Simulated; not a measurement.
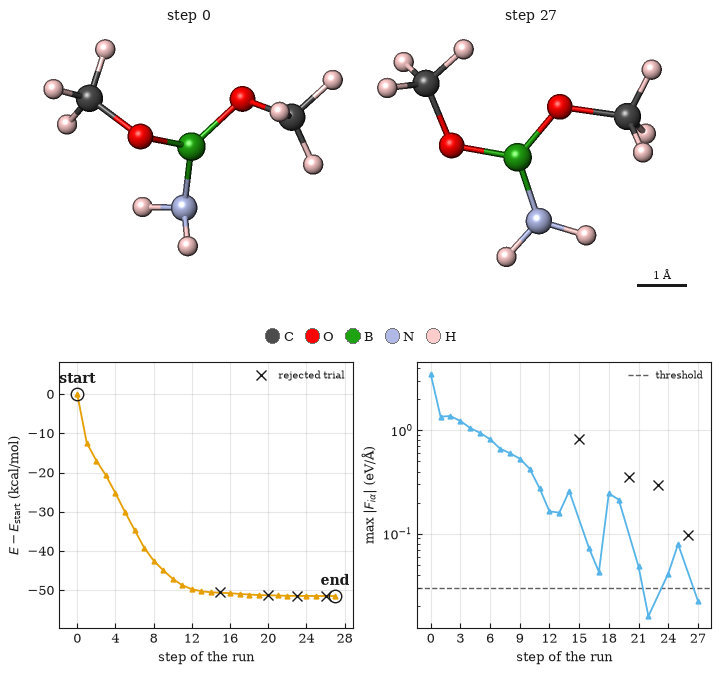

First and last geometry of a relaxation of C$_{2}$H$_{8}$BNO$_{2}$ (coarse preliminary run), with the history of the run. A ball-and-stick model, seen at a tilt.

The start comes from a force field.

These are results of RKS PBE-D4/def2-SVP, not measurements. (force threshold 0.03 eV/Å; at most 200 steps)

> Read the history and describe the run.

It converged. The atom that moves furthest after the best rigid fit is an H atom (2.45 Å). Largest moves by element: H 2.45 Å, O 1.13 Å, N 0.73 Å, B 0.41 Å, C 0.34 Å. Some distances before and after: B–O 1.499 → 1.379 Å, B–N 1.513 → 1.422 Å, B–O 1.451 → 1.386 Å, C–O 1.356 → 1.406 Å. Bond angles that change, for instance: C–O–B 106.0° → 121.0°, B–N–H 111.0° → 124.6°, B–O–C 109.1° → 122.0°. Among other motions, groups turn about B–O by about 90°, B–O by about 85°, C–O by about 50°. The energy falls by 51.5 kcal/mol in 23 accepted moves (27 points after the start). Largest force component: 3.5 eV/Å at the start, 0.022 eV/Å at the end. The line search rejected the trial steps at points 15, 20, 23, 26 of the run, counted from 0. The forces were under the threshold at step 22 (counted from 0), but the run went on from there. Cost: 46 s on 4 threads of Arm Neoverse V1, on a shared host.
